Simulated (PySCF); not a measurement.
# C2H3NO (Nitrosoethylene) at 4 levels

We compute a comparison of 4 runs (BHLYP/def2-SVPD, BLYP/def2-SVPD, M06-2X/def2-SVPD, M06-L/def2-SVPD) of C2H3NO (Nitrosoethylene). Input form: a Python script.

Program for the calculation: PySCF 2.14.0.

2 further runs of the same task are left out: 2 set aside as unsound or not needed.

## Step 1: The system as given

C2H3NO has 7 atoms, charge 0, and is taken as a singlet. As SMILES, `C=CN=O`. The C1–H5 distance was set to 1.615 Å, away from the relaxed value. At this shape a bond of the SMILES string is far longer than usual.

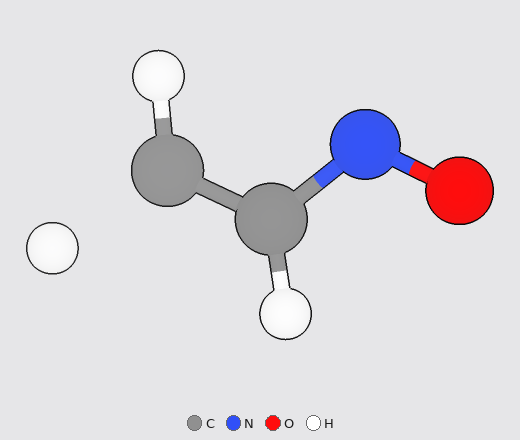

The structure, seen from a chosen angle (carbon grey, nitrogen blue, oxygen red, hydrogen white).

## Step 2: The energy at BHLYP/def2-SVPD (run 1)

job.py

```python
from pyscf import gto, dft

system = gto.Mole()
system.atom = '''
C      0.157361     0.504549    -0.596175
C     -0.018629    -0.604401     0.122445
N      0.206391    -1.828321    -0.506435
O      0.041411    -2.833471     0.169675
H     -0.070210     1.977120     0.025920
H      0.464631     0.436199    -1.626465
H     -0.325799    -0.596961     1.166785
'''
system.basis = 'def2-svpd'
system.verbose = 4
system.max_memory = 1860
system.build()

myscf = dft.RKS(system)
myscf.xc = 'bhandhlyp'
myscf.conv_tol = 1e-10
myscf.grids.level = 5
myscf.kernel()
if not myscf.converged:
    myscf = myscf.newton().run(myscf.mo_coeff, myscf.mo_occ)

energy = myscf.e_tot
print('E = %.10f Eh' % energy)
```

Run with:

```console
$ OMP_NUM_THREADS=1 python job.py
```

What it wrote:

```text
PySCF version 2.14.0

[... 79 lines left out ...]
converged SCF energy = -207.523542575945
E = -207.5235425759 Eh
```

Run time: 22 s. Hardware: 1 thread of Arm Neoverse V1, shared host; peak memory 0.57 GiB.

## Step 3: A single-point energy at BLYP/def2-SVPD (run 2)

calc.py

```python
from pyscf import gto, dft

mol = gto.M(
    atom='''
C    0.157361   0.504549  -0.596175
C   -0.018629  -0.604401   0.122445
N    0.206391  -1.828321  -0.506435
O    0.041411  -2.833471   0.169675
H   -0.070210   1.977120   0.025920
H    0.464631   0.436199  -1.626465
H   -0.325799  -0.596961   1.166785
''',
    basis='def2-svpd',
    verbose=4,
    charge=0,
    max_memory=1860,
    spin=0,
)

myscf = dft.RKS(mol)
myscf.xc = 'blyp'
myscf.grids.level = 5
myscf.conv_tol = 1e-10
myscf.kernel()
if not myscf.converged:
    myscf = myscf.newton().run(myscf.mo_coeff, myscf.mo_occ)

etot = myscf.e_tot
print(f'total energy: {etot:.8f} hartree')
```

Run with:

```console
$ OMP_NUM_THREADS=1 python calc.py
```

What it wrote:

```text
PySCF version 2.14.0

[... 83 lines left out ...]
converged SCF energy = -207.619867880255
total energy: -207.61986788 hartree
```

Run time: 22 s. Hardware: 1 thread of Arm Neoverse V1, shared host; peak memory 0.56 GiB.

## Step 4: The energy at M06-2X/def2-SVPD (run 3)

job.py

```python
from pyscf import gto, dft

molecule = gto.M(
    atom=[
    ('C', (0.157361, 0.504549, -0.596175)),
    ('C', (-0.018629, -0.604401, 0.122445)),
    ('N', (0.206391, -1.828321, -0.506435)),
    ('O', (0.041411, -2.833471, 0.169675)),
    ('H', (-0.070210, 1.977120, 0.025920)),
    ('H', (0.464631, 0.436199, -1.626465)),
    ('H', (-0.325799, -0.596961, 1.166785)),
],
    verbose=4,
    basis='def2-svpd',
    max_memory=1860,
)

myscf = dft.RKS(molecule)
myscf.xc = 'm06-2x'
myscf.grids.level = 5
myscf.conv_tol = 1e-10
myscf.kernel()
if not myscf.converged:
    myscf = myscf.newton().run(myscf.mo_coeff, myscf.mo_occ)

etot = myscf.e_tot
print(f'total energy: {etot:.8f} hartree')
```

Run with:

```console
$ OMP_NUM_THREADS=1 python job.py
```

What it wrote:

```text
PySCF version 2.14.0

[... 80 lines left out ...]
converged SCF energy = -207.558954755249
total energy: -207.55895476 hartree
```

Wall time 49 s (1 thread of Arm Neoverse V1, shared host); peak memory 0.63 GiB.

## Step 5: The energy at M06-L/def2-SVPD (run 4)

calc.py

```python
from pyscf import gto, dft

system = gto.M(
    atom='''
C      0.297369     0.953459    -1.126607
C     -0.035204    -1.142152     0.231388
N      0.390022    -3.455026    -0.957023
O      0.078255    -5.354484     0.320639
H     -0.132678     3.736215     0.048982
H      0.878025     0.824297    -3.073573
H     -0.615671    -1.128093     2.204904
''',
    charge=0,
    basis='def2-svpd',
    unit='bohr',
    verbose=4,
    max_memory=1860,
)

myscf = dft.RKS(system)
myscf.xc = 'm06-l'
myscf.conv_tol = 1e-10
myscf.grids.level = 5
myscf.kernel()
if not myscf.converged:
    myscf = myscf.newton().run(myscf.mo_coeff, myscf.mo_occ)

etot = myscf.e_tot
print('Final energy', etot)
```

Run with:

```console
$ OMP_NUM_THREADS=1 python calc.py
```

What it wrote:

```text
PySCF version 2.14.0

[... 81 lines left out ...]
converged SCF energy = -207.626779685605
Final energy -207.62677968560507
```

Run time: 52 s. Hardware: 1 thread of Arm Neoverse V1, shared host; peak memory 0.63 GiB.

## Step 6: The series

```tsv
run	level	energy (Eh)	dipole moment (D)	HOMO energy (eV)	LUMO energy (eV)	wall time
1	BHLYP/def2-SVPD	-207.523543	3.48	-8.55	-1.91	22 s
2	BLYP/def2-SVPD	-207.619868	3.33	-5.01	-4.08	22 s
3	M06-2X/def2-SVPD	-207.558955	3.37	-8.49	-2.02	49 s
4	M06-L/def2-SVPD	-207.626780	3.38	-5.31	-3.99	52 s
```

## Step 7: Results

```
            quantity          value
 run 4: total energy  -207.62678 Eh
run 4: dipole moment         3.38 D
  run 4: HOMO energy       -5.31 eV
  run 4: LUMO energy       -3.99 eV
run 4: HOMO–LUMO gap        1.32 eV
```

What this shows: The dipole moment (its size) runs from 3.33 D (BLYP/def2-SVPD) to 3.48 D (BHLYP/def2-SVPD). The HOMO–LUMO gap runs from 0.94 eV (BLYP/def2-SVPD) to 6.65 eV (BHLYP/def2-SVPD). Totals of different functionals can't be ranked against each other. All runs together took 2.4 min, the longest 52 s.
